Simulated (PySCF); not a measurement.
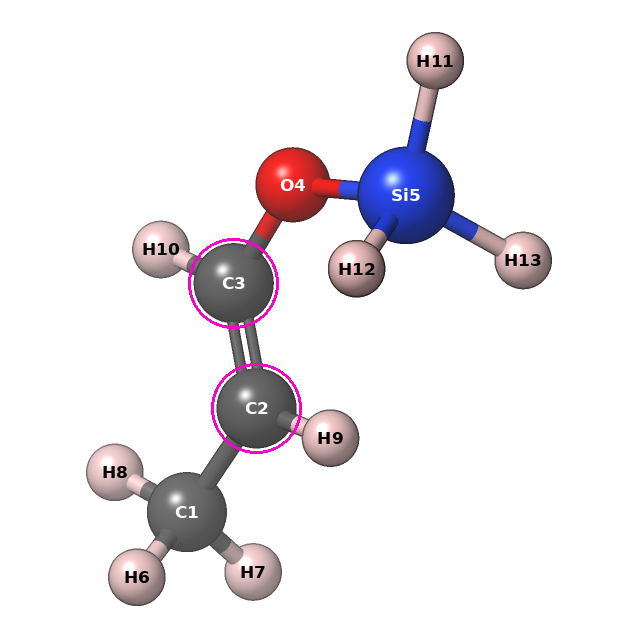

Distant atoms are faded towards the background colour. Circles mark the stereogenic atoms. The computed structure is the end point of a PBE0-D3(BJ)/def2-SVP optimisation. No frequency run is at hand to confirm it as a minimum.

Q: Assign CIP descriptors.

A: C2=C3: E.

Q: Write the isomeric SMILES.

A: C/C=C/O[SiH3]

The PBE0-D3(BJ)/def2-SVP geometry optimisation behind this (13 atoms in its input) needed 49 s of wall time on one thread of Arm Neoverse V1, with a peak memory of 0.47 GiB. The host was shared, so the time is rough.
